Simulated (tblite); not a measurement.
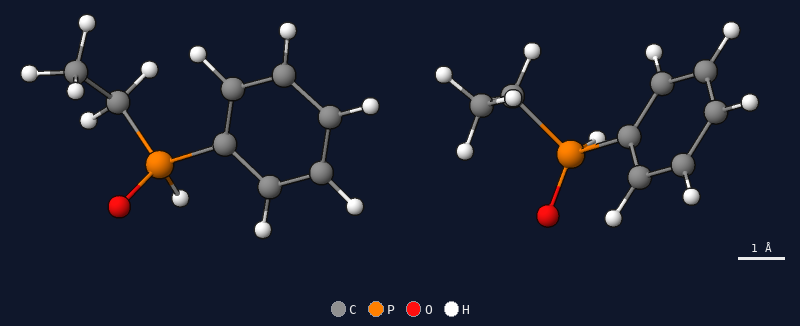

Two geometries of C₈H₁₁OP, drawn at one scale. One is the start of a relaxation, the other its converged end. A ball-and-stick model, seen at a tilt.

All numbers below come from GFN2-xTB geometry optimisation, gas phase in tblite. 

> Which one is relaxed?

The right one is the relaxed one. The largest move after the best rigid fit is that of an H atom, 2.22 Å. Largest moves by element: H 2.22 Å, O 1.53 Å, C 1.20 Å, P 0.72 Å. Some distances before and after: O–P 1.525 → 1.463 Å, C–P 1.784 → 1.838 Å, C–H 1.139 → 1.093 Å, C–C 1.485 → 1.521 Å. Among the angles between lasting bonds that change: C–C–P 116.6° → 108.3°, C–P–C 114.3° → 106.5°, O–P–H 106.3° → 114.1°. Among other motions, torsion angles change about C–P by about 90°, C–C by about 55°. After 209 geometry steps the energy has fallen by 14.4 kcal/mol.

Time and hardware: the GFN2-xTB geometry optimisation behind this (21 atoms in its input) took 1.8 s (wall time) on one thread of Arm Neoverse V1, with a peak memory of 0.24 GiB. The host was shared with other jobs, which can slow a run.
